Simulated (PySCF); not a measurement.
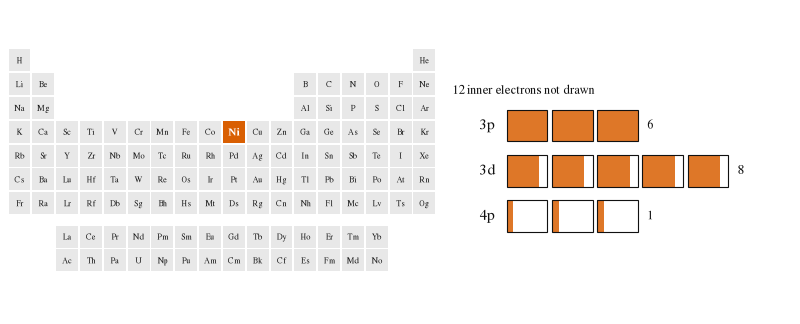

Left, the place of nickel in the periodic table; right, the outer shells of the nominal configuration: a box for each of the 2l + 1 orbitals, shaded by the share of the shell that is filled, with the electron count at the right.

## Ni⁺: atomic calculation

System: Ni⁺, configuration 1s2 2s2 2p6 3s2 3p6 3d8 4p1, multiplicity 4.
Method: unrestricted HSE06, x2c-TZVPPall, spin-free X2C-1e, Gaussian nucleus (PySCF).

### Key numbers

- outcome: converged
- total energy: −1519.8093 hartree
- ⟨S²⟩: 3.751
- ⟨L²⟩: 14.01
- SCF iterations: 6
- hardware: 1 CPU thread, shared host
- CPU time: 2.1 s (integrals apart)

### Remarks

The driver held the occupations shell by shell, and empty s levels lie below the filled 4p. This is not the ground configuration of the species. ⟨L²⟩ departs from that of the intended term, so the determinant mixes terms.

### Input
```python
from pyscf import gto, scf, dft, mp, cc
import basis_set_exchange as bse
mol = gto.M(atom="Ni 0 0 0", charge=1, spin=3, symmetry="D2h",
            basis=gto.basis.parse(bse.get_basis("x2c-TZVPPall", elements=["Ni"], fmt="nwchem")),
            nucmod="G")
mf = dft.UKS(mol, xc="HSE06").sfx2c1e()
mf.irrep_nelec = {'Ag': (5, 3), 'B1g': (1, 1), 'B2g': (1, 1), 'B3g': (1, 1), 'B1u': (2, 2), 'B2u': (3, 2), 'B3u': (2, 2)}
mf.kernel()
```

The script is an equivalent of what the driver set up; the driver started from orbitals of its own, so the log can be shorter than this script's would be, and it computed the properties (radii, ⟨L²⟩, response) afterwards. It held the occupations shell by shell, which the script's counts by irreducible representation don't always enforce.

### Log (extracts)
```
damping factor = 0
level_shift factor = 0
DIIS = <class 'pyscf.scf.diis.CDIIS'>
diis_start_cycle = 1
diis_space = 10
diis_damp = 0
SCF conv_tol = 1e-09
SCF conv_tol_grad = None
number electrons alpha = 15  beta = 12
XC functionals = HSE06
    J. Heyd, G. E. Scuseria, and M. Ernzerhof.,  J. Chem. Phys. 118, 8207 (2003)
    J. Heyd, G. E. Scuseria, and M. Ernzerhof.,  J. Chem. Phys. 124, 219906 (2006)
    A. V. Krukau, O. A. Vydrov, A. F. Izmaylov, and G. E. Scuseria.,  J. Chem. Phys. 125, 224106 (2006)
cycle= 1 E= -1519.80688635575  delta_E= -0.00838  |g|= 0.12  |ddm|= 0.14
cycle= 2 E= -1519.80364356458  delta_E= 0.00324  |g|= 0.193  |ddm|= 0.0986
cycle= 3 E= -1519.80926639599  delta_E= -0.00562  |g|= 0.00295  |ddm|= 0.0491
cycle= 4 E= -1519.80926908658  delta_E= -2.69e-06  |g|= 0.00112  |ddm|= 0.00243
cycle= 5 E= -1519.80926933253  delta_E= -2.46e-07  |g|= 4.96e-05  |ddm|= 0.00076
cycle= 6 E= -1519.80926933351  delta_E= -9.74e-10  |g|= 5.8e-06  |ddm|= 4.21e-05
converged SCF energy = -1519.80926933351  <S^2> = 3.7506333  2S+1 = 4.0003166
```

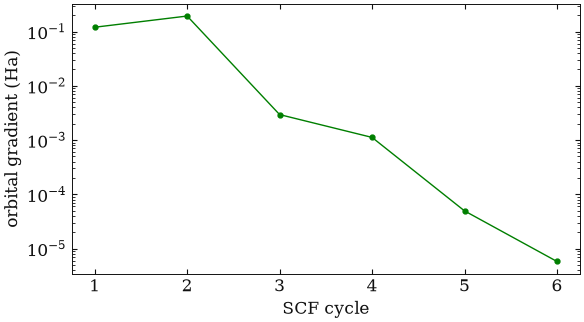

Convergence: orbital gradient against the SCF cycle. The residual falls almost steadily, with no more than small rises or pauses. It goes from 0.12 to 5.8×10⁻⁶ in 6 steps.

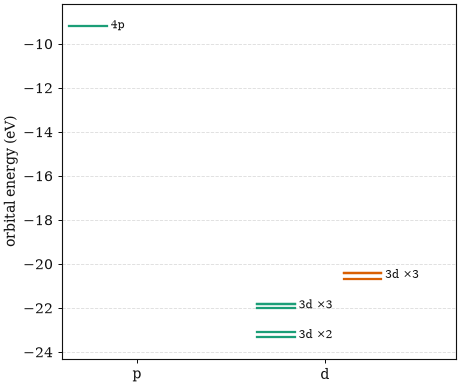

Orbital energies of the mean field, from the top down to −23.3 eV, by angular momentum, α spin at the left of each column and β at the right; ×n counts the orbitals under one label. Empty levels that the record names by l alone aren't drawn. The highest filled orbital is 4p α at −9.17 eV, the lowest empty one d β at −14.2 eV.

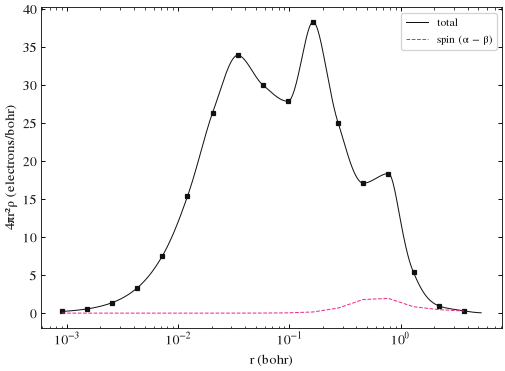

Spherically averaged radial density 4πr²ρ of the mean field and its spin part; markers are the stored points, which are sparse, and the line is a monotone interpolation between them. The largest stored value is 38.3 electrons/bohr at r = 0.16 bohr. Root-mean-square radii of the shells: 2p 0.238, 2s 0.265, 3s 0.795, 3p 0.847, 3d 1.12, 4p 3.26 bohr.
